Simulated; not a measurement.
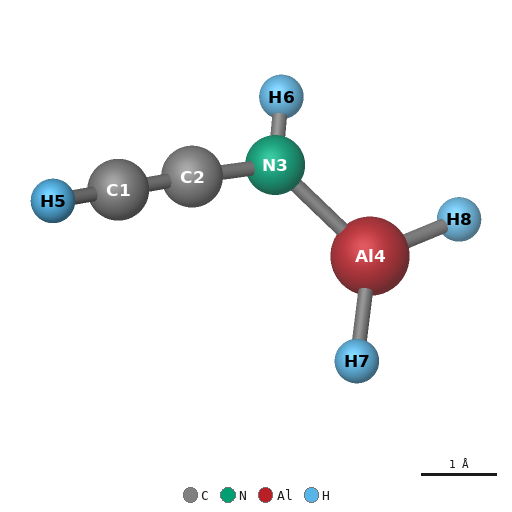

Numbered structure. The computed structure is the end point of a PBE0-D4/def2-TZVP optimisation. No frequency run is at hand to confirm it as a minimum.

Which atoms are bonded, and how long are the bonds?

```tsv
bond	length (Å)
C1–C2	1.203
C1–H5	1.062
C2–N3	1.340
N3–Al4	1.797
N3–H6	1.012
Al4–H7	1.574
Al4–H8	1.579
```

Cost: the PBE0-D4/def2-TZVP run behind this (8 atoms in its input) needed 20 s (wall time) on 2 threads of Arm Neoverse V2. The host was shared with other jobs. The program was a development build.
